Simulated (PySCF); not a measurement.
# C5H10GaN: a tour of settings, part 2 of 2

PySCF 2.14.0. Atoms count from 0.

## Step 5: Excited states and response: PBE0/cc-pVDZ in chloroform

The job: settings as JSON, then the geometry in Å.

```
{"job": {"kind": "uv", "xc": "PBE0", "basis": "cc-pVDZ", "solvent": "chloroform", "nstates": 6, "ntriplets": 5, "tda": true, "grid": 4, "scf": {"damp": 0.1}}, "charge": 0, "multiplicity": 1}
C      3.526718     0.425589     0.100913
C      2.174279     0.484756    -0.342582
N      1.085934     0.536956    -0.704027
Ga    -0.868819     0.349144    -1.162667
C     -1.481905    -0.886833     0.283103
C     -1.389781    -0.332097     1.687476
C     -2.722049    -0.461937     1.038084
H      3.866207     1.424465     0.374894
H      3.596935    -0.230935     0.968290
H      4.156017     0.036447    -0.699505
H     -1.221783     1.836655    -0.955234
H     -0.613817    -0.100399    -2.619422
H     -1.355944    -1.969021     0.222863
H     -1.146211    -1.001015     2.502402
H     -0.995129     0.672010     1.814655
H     -3.218872     0.453409     0.732256
H     -3.398778    -1.225165     1.398053
```

Level: TDA PBE0/cc-pVDZ, vertical, IEF-PCM chloroform (non-equilibrium linear response), core orbitals frozen in the response.

The log of the run:

```text
damping 0.10 in the first 6 cycles
final grid: 358376 points
cycle   1  E = -2175.4666055452  dE =  3.506e-01  |g| = 4.726e-01  |ddm| = 7.694e+00
cycle   2  E = -2175.4263022556  dE =  4.030e-02  |g| = 6.612e-01  |ddm| = 1.720e+00
cycle   3  E = -2175.2814402109  dE =  1.449e-01  |g| = 1.048e+00  |ddm| = 2.140e+00
cycle   4  E = -2174.7675847983  dE =  5.139e-01  |g| = 1.777e+00  |ddm| = 3.396e+00
cycle   5  E = -2173.9802183202  dE =  7.874e-01  |g| = 2.563e+00  |ddm| = 5.525e+00
cycle   6  E = -2169.2744268452  dE =  4.706e+00  |g| = 4.372e+00  |ddm| = 1.138e+01
cycle   7  E = -2155.1995598101  dE =  1.407e+01  |g| = 5.938e+00  |ddm| = 2.259e+01
cycle   8  E = -2175.0312839218  dE = -1.983e+01  |g| = 1.276e+00  |ddm| = 2.005e+01
cycle   9  E = -2175.3038222976  dE = -2.725e-01  |g| = 9.850e-01  |ddm| = 4.634e+00
cycle  10  E = -2175.5180583093  dE = -2.142e-01  |g| = 1.871e-01  |ddm| = 1.658e+00
cycle  11  E = -2175.5235878197  dE = -5.530e-03  |g| = 1.250e-01  |ddm| = 5.259e-01
cycle  12  E = -2175.5275413492  dE = -3.954e-03  |g| = 1.910e-02  |ddm| = 2.341e-01
cycle  13  E = -2175.5276277219  dE = -8.637e-05  |g| = 5.811e-03  |ddm| = 5.281e-02
cycle  14  E = -2175.5276352723  dE = -7.550e-06  |g| = 1.717e-03  |ddm| = 1.241e-02
cycle  15  E = -2175.5276358361  dE = -5.638e-07  |g| = 6.337e-04  |ddm| = 2.093e-03
cycle  16  E = -2175.5276359316  dE = -9.542e-08  |g| = 1.351e-04  |ddm| = 1.074e-03
cycle  17  E = -2175.5276359357  dE = -4.151e-09  |g| = 4.027e-05  |ddm| = 2.847e-04
cycle  18  E = -2175.5276359362  dE = -4.379e-10  |g| = 9.677e-06  |ddm| = 1.073e-04
converged SCF energy = -2175.5276359362

Static polarisability (au): isotropic 103.402, principal 85.619 101.150 123.436

Singlet excitations
state   eV       nm        f      main configurations
  1   5.9011    210.1   0.06976   H->L 0.81, H->L+1 0.16
  2   5.9489    208.4   0.02909   H->L+1 0.82, H->L 0.16
  3   6.3702    194.6   0.00988   H-1->L 0.92
  4   6.6508    186.4   0.13230   H-1->L+1 0.73, H->L+2 0.14
  5   6.7587    183.4   0.04396   H->L+2 0.76, H-1->L+1 0.17
  6   6.8644    180.6   0.06137   H-2->L 0.91

Triplet excitations (Tamm-Dancoff, eV): 5.5697 5.8519 6.0774 6.2367 6.3754
```

It took 1.8 min on 1 thread of Arm Neoverse N1, shared host; peak memory 1 GiB.

Key values: HOMO -6.84 eV, LUMO 0.00 eV; lowest singlet 5.90 eV.

## Step 6: NMR shieldings: HF/pcSseg-1

Settings changed since step 5:

```diff
@@ -1,2 +1,2 @@
-{"job": {"kind": "uv", "xc": "PBE0", "basis": "cc-pVDZ", "solvent": "chloroform", "nstates": 6, "ntriplets": 5, "tda": true, "grid": 4, "scf": {"damp": 0.1}}, "charge": 0, "multiplicity": 1}
+{"job": {"kind": "nmr", "xc": "HF", "basis": "pcSseg-1", "pop": false}, "charge": 0, "multiplicity": 1}
 C      3.526718     0.425589     0.100913
```

With the program's defaults for keys left out, this is: GIAO HF/pcSseg-1 NMR shielding, non-relativistic, gas phase.

The log of the run:

```text
final grid: 134048 points
cycle   1  E = -2172.4046042939  dE =  8.500e-01  |g| = 6.943e-01  |ddm| = 3.598e+00
cycle   2  E = -2172.4923882376  dE = -8.778e-02  |g| = 4.630e-01  |ddm| = 7.079e-01
cycle   3  E = -2172.5275600061  dE = -3.517e-02  |g| = 1.042e-01  |ddm| = 3.027e-01
cycle   4  E = -2172.5306363124  dE = -3.076e-03  |g| = 4.217e-02  |ddm| = 1.134e-01
cycle   5  E = -2172.5309892639  dE = -3.530e-04  |g| = 8.671e-03  |ddm| = 3.812e-02
cycle   6  E = -2172.5310076956  dE = -1.843e-05  |g| = 3.425e-03  |ddm| = 9.692e-03
cycle   7  E = -2172.5310110750  dE = -3.379e-06  |g| = 7.502e-04  |ddm| = 4.777e-03
cycle   8  E = -2172.5310112844  dE = -2.094e-07  |g| = 1.725e-04  |ddm| = 1.318e-03
cycle   9  E = -2172.5310112952  dE = -1.079e-08  |g| = 5.079e-05  |ddm| = 2.613e-04
cycle  10  E = -2172.5310112966  dE = -1.409e-09  |g| = 1.660e-05  |ddm| = 8.422e-05
cycle  11  E = -2172.5310112969  dE = -3.010e-10  |g| = 8.480e-06  |ddm| = 3.141e-05
converged SCF energy = -2172.5310112969

GIAO shielding tensors (ppm)
atom      isotropic    diamagn.    paramagn.     s11        s22        s33       span
  0 C      192.780     245.840     -53.061    186.886    187.293    204.160     17.274
  1 C       59.715     274.139    -214.423    -51.151    -50.811    281.108    332.259
  2 N       17.741     341.258    -323.517   -139.595   -136.013    328.832    468.427
  3 Ga    1653.374    2635.900    -982.526   1541.481   1651.165   1767.475    225.995
  4 C      206.607     251.072     -44.465    169.871    201.124    248.825     78.955
  5 C      194.639     248.191     -53.552    164.662    185.168    234.085     69.423
  6 C      193.289     256.490     -63.200    165.015    183.453    231.401     66.386
  7 H       29.750      26.332       3.418     24.567     27.215     37.467     12.899
  8 H       29.685      28.847       0.838     24.236     28.031     36.789     12.552
  9 H       29.747      25.916       3.831     24.431     27.262     37.549     13.118
 10 H       29.276      30.334      -1.058     23.240     24.840     39.749     16.508
 11 H       28.477      29.501      -1.024     21.447     24.279     39.706     18.259
 12 H       33.045      33.418      -0.373     25.503     28.293     45.339     19.836
 13 H       31.759      31.809      -0.051     25.614     26.716     42.947     17.334
 14 H       32.214      32.809      -0.595     25.560     29.496     41.586     16.026
 15 H       31.960      32.297      -0.338     24.431     29.517     41.930     17.499
 16 H       31.636      31.757      -0.121     24.989     26.645     43.274     18.285
```

It took 25 s on 1 thread of Arm Neoverse N1, shared host; peak memory 0.92 GiB.

In short: δ C1 133.7, C0 0.6, C5 -0.6, C4 -13.2, H10 3.27, H7 2.42 ppm (means over like atoms).

## Step 7: Side by side: NMR shifts

Shifts (ppm) of some atoms, chosen among heavy atoms and hydrogens apart, means over like atoms, with basis size and wall time:

```
          run     C1    C5   C0     C4   H10    H12     N2  functions  time
PBE0/pcSseg-1  128.1   3.6  0.8   -4.3  3.76  -0.37  252.2        193  48 s
  HF/pcSseg-1  133.7  -0.6  0.6  -13.2  3.27  -0.89  249.8        193  25 s
```

## Step 8: Comparing the runs: electronic excitations

Excitations and ground-state properties, with basis size and wall time:

```
                       run  lowest singlet (eV)  brightest (eV)      f  gap (eV)  α (Å³)  μ (D)  functions     time
            PBE0/def2-SVPD                 5.07            5.69  0.134      6.03   14.43   7.55        238     70 s
PBE0/cc-pVDZ in chloroform                 5.90            6.65  0.132      6.84   15.32   8.73        161  1.8 min
```

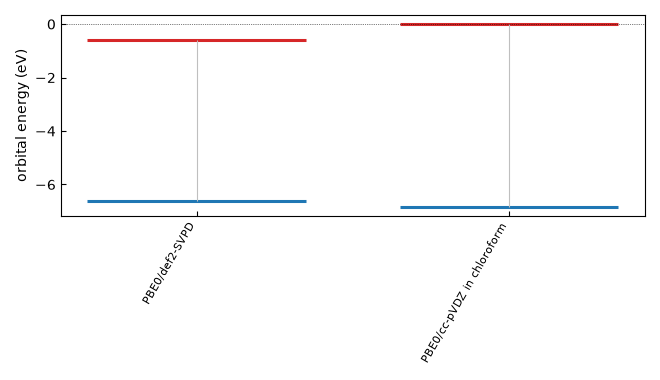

HOMO (blue) and LUMO (red) run by run.

## Step 9: Outcome

What follows sums up all 2 parts.

```
                                                               quantity                              value
13C shifts against TMS (PBE0/pcSseg-1, means over atoms taken as alike)          128.1, 3.6, 0.8, -4.3 ppm
 1H shifts against TMS (PBE0/pcSseg-1, means over atoms taken as alike)  3.76, 2.32, 0.58, 0.26, -0.37 ppm
                                 15N shifts against NH3 (PBE0/pcSseg-1)                          252.2 ppm
                                       shieldings of Ga (PBE0/pcSseg-1)                     Ga3 1488.0 ppm
                                        lowest singlet (PBE0/def2-SVPD)        5.07 eV (244 nm), f = 0.020
                               brightest single state of those computed        state 5, 5.69 eV, f = 0.134
                                                         lowest triplet                            4.86 eV
                           largest coupling of the table (PBE/pcSseg-0)           1J(C,H) C5–H13, 162.5 Hz
                                               range of the shift of C4                  -13.2 to -4.3 ppm
                                            range of the lowest singlet                    5.07 to 5.90 eV
```

In words: Single values in the summary come from the first run of each kind that ended normally (PBE0/pcSseg-1; PBE0/def2-SVPD; PBE/pcSseg-0), which need not be the best level. At PBE0/pcSseg-1: The widest tensor belongs to N2: span 467 ppm, with a paramagnetic part of -324 ppm. The first singlet state (HOMO→LUMO 0.64, HOMO→LUMO+1 0.33) lies at 5.07 eV and is weak; of the 6 states computed, the strongest absorption comes from state 5 at 5.69 eV. The lowest triplet lies 0.22 eV below the lowest singlet (triplets in Tamm-Dancoff, singlets in full TDDFT). Of the pairs tabulated at PBE/pcSseg-0, C5–H13 (mean over like pairs) couples most strongly (162.5 Hz; Fermi contact 160.2 Hz). Couplings across rotatable bonds belong to this one conformer; where others are populated, the observed values are averages. Among the atoms with a shift in every run: In ppm, C4 moves most: its shift spreads over 9.0 ppm, from -13.2 (HF/pcSseg-1) to -4.3 (PBE0/pcSseg-1). The lowest singlet runs from 5.07 eV (PBE0/def2-SVPD) to 5.90 eV (PBE0/cc-pVDZ in chloroform), while the orbital gap spans 6.03 to 6.84 eV. The lowest state need not be the same one in every run. Spin-orbit coupling is left out, which matters for shieldings and couplings at and beside the heavy atoms. Couplings from bases without tight functions are rough.
